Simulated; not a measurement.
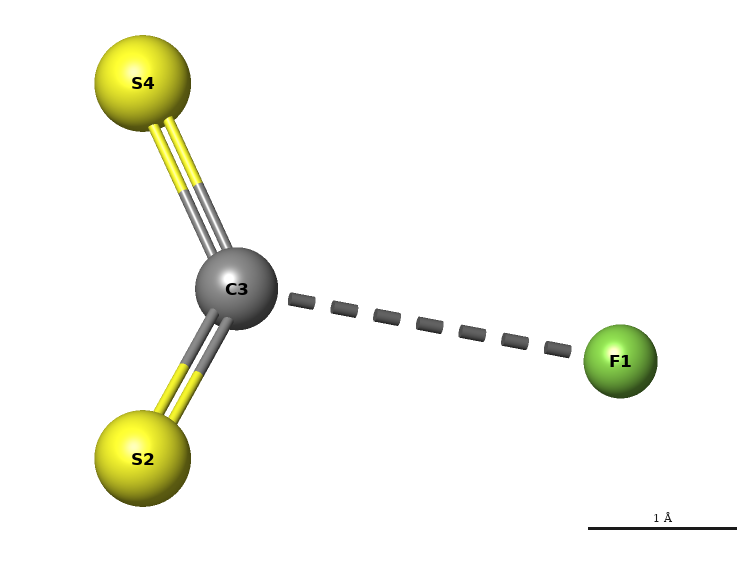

Two molecules or ions; the broken line marks their closest contact (measured against van der Waals radii). The species has charge −1 and is a spin singlet. Geometry: a pair of rigid molecules at a changed separation. Program: an electronic-structure code.

### Which two species are they?

F and CS2 (`S=C=S.[F-]`).

### How long is the contact?

F1···C3 is 2.76 Å.

Give the counterpoise-corrected interaction energy (kJ/mol, monomers kept as in the pair) with RHF-CCSD(T) (frozen core)/def2-TZVPPD; ωB97M-V/def2-TZVPPD.

```json
{"level": "RHF-CCSD(T) (frozen core)/def2-TZVPPD", "interaction energy (kJ/mol)": "−58.5"}
{"level": "ωB97M-V/def2-TZVPPD", "interaction energy (kJ/mol)": "−73.0"}
```

Run times: 6 timed runs behind this took 6.5 to 25 s of wall time each (median 12 s), on 2 threads of Intel Xeon Platinum 8259CL. The hosts were shared, and the program was a development build.
